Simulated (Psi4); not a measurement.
# Property calculation, with input and output: SiHCl2

- system: SiHCl2, multiplicity 4
- method: HSE06/STO-6G, UKS (Psi4 1.11)

The geometry is that of the parent species in another charge or spin state. The geometry comes from this level: PBE0-D4/def2-TZVP.

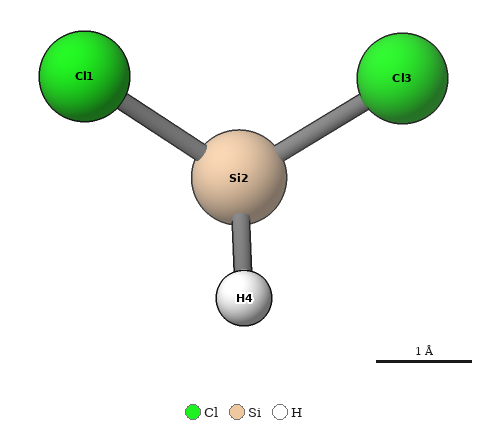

Figure 1. The input geometry (ball-and-stick view, seen on its broad side; atoms are numbered from 1 in the order of the input).

Input file (run.py)
```python
import psi4

psi4.set_memory(1600000000)
psi4.set_num_threads(1)
psi4.set_output_file('psi4.out', False)

molecule = psi4.geometry("""
0 4
Cl    -1.646600     0.177800     0.889400
Si     0.187600    -0.414200     0.200000
Cl     0.250900    -0.281300    -1.841700
H      1.208200     0.517700     0.752400
units angstrom
no_reorient
no_com
""")

psi4.set_options({
    'reference': 'uks',
    'scf_type': 'df',
})

e_tot, wfn = psi4.energy('hse06/STO-6G', molecule=molecule, return_wfn=True)
psi4.oeprop(wfn, 'WIBERG_LOWDIN_INDICES', 'DIPOLE', 'NO_OCCUPATIONS', 'MULLIKEN_CHARGES', 'ESP_AT_NUCLEI', title='HSE06')
print(f'total energy {e_tot:.8f} hartree = {e_tot * 27.211386:.5f} eV')
```

Run on 1 thread of AMD EPYC (Zen 5), 176 GiB of memory available, shared host.

Launch command:
```bash
python run.py
```

The program's output
```
Psi4 1.11 release

   => Loading Basis Set <=

    Name: STO-6G
    Role: ORBITAL
    Keyword: BASIS

         ---------------------------------------------------------
                                   SCF
                              UKS Reference
                        1 Threads,   1525 MiB Core
         ---------------------------------------------------------

  ==> Geometry <==

    Molecular point group: c1
    Full point group: C1

    Geometry (in Angstrom), charge = 0, multiplicity = 4:

       Center              X                  Y                   Z               Mass
    ------------   -----------------  -----------------  -----------------  -----------------
         CL          -1.646600000000     0.177800000000     0.889400000000    34.968852682000
         SI           0.187600000000    -0.414200000000     0.200000000000    27.976926534650
         CL           0.250900000000    -0.281300000000    -1.841700000000    34.968852682000
         H            1.208200000000     0.517700000000     0.752400000000     1.007825032230

  Running in c1 symmetry.

  Rotational constants: A =      0.28419  B =      0.08329  C =      0.06716 [cm^-1]
  Rotational constants: A =   8519.81807  B =   2496.92973  C =   2013.27480 [MHz]
  Nuclear repulsion =  179.837223157490143

  Charge       = 0
  Multiplicity = 4
  Electrons    = 49
  Nalpha       = 26
  Nbeta        = 23

  ==> Algorithm <==

  SCF Algorithm Type is DF.
  DIIS enabled.
  MOM disabled.
  Fractional occupation disabled.
  Guess Type is SAD.
  Energy threshold   = 1.00e-06
  Density threshold  = 1.00e-06
  Integral threshold = 1.00e-12

  ==> Primary Basis <==

  Basis Set: STO-6G
    Blend: STO-6G
    Number of shells: 16
    Number of basis functions: 28
    Number of Cartesian functions: 28
    Spherical Harmonics?: true
    Max angular momentum: 1

  ==> DFT Potential <==

   => LibXC <=

    Version 7.1.2

   => Composite Functional: HSE06 <=

    HSE06 Hyb-GGA Exchange-Correlation Functional

    Deriv               =              1
    GGA                 =           TRUE
    Meta                =          FALSE

    Exchange Hybrid     =           TRUE
    MP2 Hybrid          =          FALSE

   => Exchange Functionals <=

    1.0000   short-range part of the PBE (default w=0 gives PBEh) [omega = 0.1100]
    -0.2500   short-range part of the PBE (default w=0 gives PBEh) [omega = 0.1100]

   => Exact (HF) Exchange <=

    -0.2500            HF,LR [omega = 0.1100]
    0.2500               HF

   => Correlation Functionals <=

    1.0000   Perdew, Burke & Ernzerhof

   => LibXC Density Thresholds  <==

    XC_HYB_GGA_XC_HSE06:  1.00E-15

   => Molecular Quadrature <=

    Radial Scheme          =       TREUTLER
    Pruning Scheme         =           NONE
    Nuclear Scheme         =       TREUTLER

    Blocking Scheme        =         OCTREE
    BS radius alpha        =              1
    Pruning alpha          =              1
    Radial Points          =             75
    Spherical Points       =            302
    Total Points           =          83349
    Total Blocks           =            689
    Max Points             =            255
    Max Functions          =             26
    Weights Tolerance      =       1.00E-15

   => Loading Basis Set <=

    Name: (STO-6G AUX)
    Role: JKFIT
    Keyword: DF_BASIS_SCF

  ==> Integral Setup <==

  DFHelper Memory: AOs need 0.008 GiB; user supplied 1.070 GiB.
  SCF_SUBTYPE=INCORE selected. In-core MEM_DF algorithm will be used.
  Using in-core AOs.

  ==> MemDFJK: Density-Fitted J/K Matrices <==

    J tasked:                   Yes
    K tasked:                   Yes
    wK tasked:                  Yes
    Omega:                1.100E-01
    Memory [MiB]:              1095
    Algorithm:                 Core
    Schwarz Cutoff:           1E-12
    Mask sparsity (%):       7.3980
    Fitting Condition:        1E-10

   => Auxiliary Basis Set <=

  Basis Set: (STO-6G AUX)
    Blend: DEF2-UNIVERSAL-JKFIT
    Number of shells: 120
    Number of basis functions: 402
    Number of Cartesian functions: 485
    Spherical Harmonics?: true
    Max angular momentum: 4

  Cached 100.0% of DFT collocation blocks in 0.047 [GiB].

  Minimum eigenvalue in the overlap matrix is 3.2476060302E-01.
  Reciprocal condition number of the overlap matrix is 1.7820310401E-01.
    Using symmetric orthogonalization.

  ==> Pre-Iterations <==

  SCF Guess: Superposition of Atomic Densities via on-the-fly atomic UHF (no occupation information).

   -------------------------
    Irrep   Nso     Nmo
   -------------------------
     A         28      28
   -------------------------
    Total      28      28
   -------------------------

  ==> Iterations <==

                           Total Energy        Delta E     RMS |[F,P]|

   @DF-UKS iter SAD: -1205.21602533845316   -1.20522e+03   0.00000e+00
   @DF-UKS iter   1: -1205.56947208258225   -3.53447e-01   6.45787e-03 DIIS/ADIIS
   @DF-UKS iter   2: -1205.56823431211956    1.23777e-03   7.37817e-03 DIIS/ADIIS
   @DF-UKS iter   3: -1205.62309656067964   -5.48622e-02   7.34490e-04 DIIS/ADIIS
   @DF-UKS iter   4: -1205.62155416307451    1.54240e-03   1.28952e-03 DIIS/ADIIS
   @DF-UKS iter   5: -1205.62348638701951   -1.93222e-03   5.67485e-04 DIIS/ADIIS
   @DF-UKS iter   6: -1205.62394776527708   -4.61378e-04   9.43707e-05 DIIS
   @DF-UKS iter   7: -1205.62397245939974   -2.46941e-05   1.89397e-05 DIIS
   @DF-UKS iter   8: -1205.62397347133128   -1.01193e-06   3.40495e-06 DIIS
   @DF-UKS iter   9: -1205.62397351112600   -3.97947e-08   8.32457e-07 DIIS
  Energy and wave function converged.

  ==> Post-Iterations <==

   Electrons on quadrature grid:
      Nalpha   =   25.9999974628 ; deviation = -2.537e-06
      Nbeta    =   22.9999980339 ; deviation = -1.966e-06
      Ntotal   =   48.9999954967 ; deviation = -4.503e-06

   @Spin Contamination Metric:   1.445105303E-03
   @S^2 Expected:                3.750000000E+00
   @S^2 Observed:                3.751445105E+00
   @S   Expected:                1.500000000E+00
   @S   Observed:                1.500000000E+00

    Orbital Energies [Eh]
    ---------------------

    Alpha Occupied:

       1A   -101.792175     2A   -101.792079     3A    -66.225664
       4A     -9.263064     5A     -9.262889     6A     -7.084433
       7A     -7.084312     8A     -7.076144     9A     -7.075891
      10A     -7.069576    11A     -7.069483    12A     -5.095419
      13A     -3.402719    14A     -3.398921    15A     -3.397694
      16A     -0.784643    17A     -0.759826    18A     -0.484420
      19A     -0.358018    20A     -0.357046    21A     -0.302062
      22A     -0.294871    23A     -0.288532    24A     -0.267004
      25A     -0.145439    26A      0.100880

    Alpha Virtual:

      27A      0.191428    28A      0.288156

    Beta Occupied:

       1A   -101.788095     2A   -101.788005     3A    -66.213391
       4A     -9.257169     5A     -9.257012     6A     -7.073587
       7A     -7.073506     8A     -7.068659     9A     -7.068484
      10A     -7.065898    11A     -7.065801    12A     -5.076182
      13A     -3.393031    14A     -3.383278    15A     -3.365343
      16A     -0.745599    17A     -0.724053    18A     -0.422379
      19A     -0.315650    20A     -0.311148    21A     -0.272248
      22A     -0.249337    23A     -0.229473

    Beta Virtual:

      24A     -0.207831    25A     -0.001079    26A      0.241551
      27A      0.252189    28A      0.359019

    Final Occupation by Irrep:
              A
    DOCC [    23 ]
    SOCC [     3 ]
    NA   [    26 ]
    NB   [    23 ]

  @DF-UKS Final Energy: -1205.62397351112600

   => Energetics <=

    Nuclear Repulsion Energy =            179.8372231574901434
    One-Electron Energy =               -2029.2262479654618801
    Two-Electron Energy =                 703.3573705508835019
    DFT Exchange-Correlation Energy =     -59.5923192540377897
    Empirical Dispersion Energy =           0.0000000000000000
    VV10 Nonlocal Energy =                  0.0000000000000000
    Total Energy =                      -1205.6239735111259961

  UHF NO Occupations:
  HONO-2 :   24  A 1.0000000
  HONO-1 :   25  A 1.0000000
  HONO-0 :   26  A 1.0000000
  LUNO+0 :   27  A 0.0003678
  LUNO+1 :   28  A 0.0003549

Computation Completed

Properties will be evaluated at   0.000000,   0.000000,   0.000000 [a0]

Properties computed using the SCF density matrix

 Multipole Moments:

 ------------------------------------------------------------------------------------
     Multipole            Electronic (a.u.)      Nuclear  (a.u.)        Total (a.u.)
 ------------------------------------------------------------------------------------

 L = 1.  Multiply by 2.5417464519 to convert [e a0] to [Debye]
 Dipole X            :         38.1924821          -37.5909990            0.6014831
 Dipole Y            :         12.8679295          -13.3048058           -0.4368762
 Dipole Z            :         24.3700484          -23.8799021            0.4901463
 Magnitude           :                                                    0.8904415

 ------------------------------------------------------------------------------------

	total time  =          4 seconds =       0.07 minutes

Properties will be evaluated at   0.000000,   0.000000,   0.000000 [a0]

Properties computed using the HSE06 density matrix

 Electrostatic potentials at the nuclear coordinates:
 ---------------------------------------------
   Center     Electrostatic Potential (a.u.)
 ---------------------------------------------
    1 CL           -64.197264500026
    2 SI           -49.197512456530
    3 CL           -64.197135613870
    4  H            -1.165628800387
 ---------------------------------------------

 Multipole Moments:

 ------------------------------------------------------------------------------------
     Multipole            Electronic (a.u.)      Nuclear  (a.u.)        Total (a.u.)
 ------------------------------------------------------------------------------------

 L = 1.  Multiply by 2.5417464519 to convert [e a0] to [Debye]
 Dipole X            :         38.1924821          -37.5909990            0.6014831
 Dipole Y            :         12.8679295          -13.3048058           -0.4368762
 Dipole Z            :         24.3700484          -23.8799021            0.4901463
 Magnitude           :                                                    0.8904415

 ------------------------------------------------------------------------------------
  Mulliken Charges: (a.u.)
   Center  Symbol    Alpha    Beta     Spin     Total
       1    CL     8.89562  8.27579  0.61984 -0.17141
       2    SI     7.55806  6.04192  1.51614  0.40001
       3    CL     8.89589  8.27512  0.62076 -0.17101
       4     H     0.65043  0.40717  0.24326 -0.05759

   Total alpha = 26.00000, Total beta = 23.00000, Total charge =  0.00000

  Wiberg Bond Indices using Orthogonal Lowdin Orbitals:

  Total Bond Index:
  Irrep: 1 Size: 4 x 4

                 1                   2                   3                   4

    1     0.00000000000000     0.70630606045021     0.38565568039098     0.06470859988332
    2     0.70630606045021     0.00000000000000     0.70582900234934     0.81765018602838
    3     0.38565568039098     0.70582900234934     0.00000000000000     0.06484563522598
    4     0.06470859988332     0.81765018602838     0.06484563522598     0.00000000000000

  Alpha Contribution:
  Irrep: 1 Size: 4 x 4

                 1                   2                   3                   4

    1     0.00000000000000     0.19371751915407     0.02825867379363     0.00733933134254
    2     0.19371751915407     0.00000000000000     0.19324505347717     0.44591439926472
    3     0.02825867379363     0.19324505347717     0.00000000000000     0.00733554739179
    4     0.00733933134254     0.44591439926472     0.00733554739179     0.00000000000000

  Beta Contribution:
  Irrep: 1 Size: 4 x 4

                 1                   2                   3                   4

    1     0.00000000000000     0.51258854129615     0.35739700659735     0.05736926854078
    2     0.51258854129615     0.00000000000000     0.51258394887217     0.37173578676366
    3     0.35739700659735     0.51258394887217     0.00000000000000     0.05751008783419
    4     0.05736926854078     0.37173578676366     0.05751008783419     0.00000000000000

  Atomic Valences:

 #  #
 Irrep: 1
      1:    1.156670340724509
      2:    2.229785248827934
      3:    1.156330317966296
      4:    0.947204421137673

  Natural Orbital Occupations:

  Alpha Occupations:
  HONO-2 :   24  A    1.000
  HONO-1 :   25  A    1.000
  HONO-0 :   26  A    1.000
  LUNO+0 :   27  A    0.000
  LUNO+1 :   28  A   -0.000

  Beta Occupations:
  HONO-2 :   21  A    1.000
  HONO-1 :   22  A    1.000
  HONO-0 :   23  A    1.000
  LUNO+0 :   24  A    0.000
  LUNO+1 :   25  A    0.000
  LUNO+2 :   26  A    0.000
  LUNO+3 :   27  A   -0.000

  Total Occupations:
  HONO-2 :   21  A    2.000
  HONO-1 :   22  A    2.000
  HONO-0 :   23  A    2.000
  LUNO+0 :   24  A    1.000
  LUNO+1 :   25  A    1.000
  LUNO+2 :   26  A    1.000
  LUNO+3 :   27  A    0.000
```

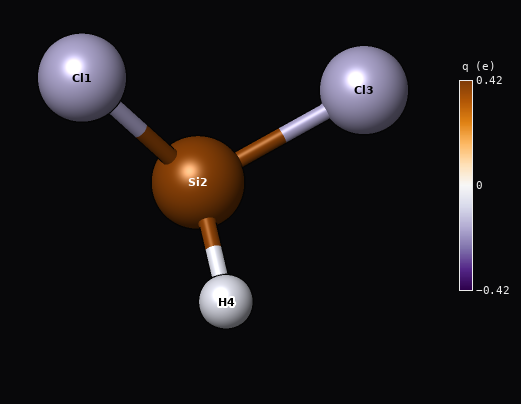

Figure 2. Mulliken charges, as the colour of each atom (ball-and-stick view, seen at a tilt; atoms are numbered from 1 in the order of the input). By element: Cl −0.17, Si +0.40 and H −0.06 e.

Key numbers

| quantity | value |
| --- | --- |
| outcome | converged |
| total energy | −1205.623974 hartree |
| basis functions | 28 |
| ⟨S²⟩ | 3.751 |
| dipole moment | 2.26 D |
| wall time | 5.1 s |
| peak memory | 0.26 GiB |

Also noted for this run: positive occupied level.
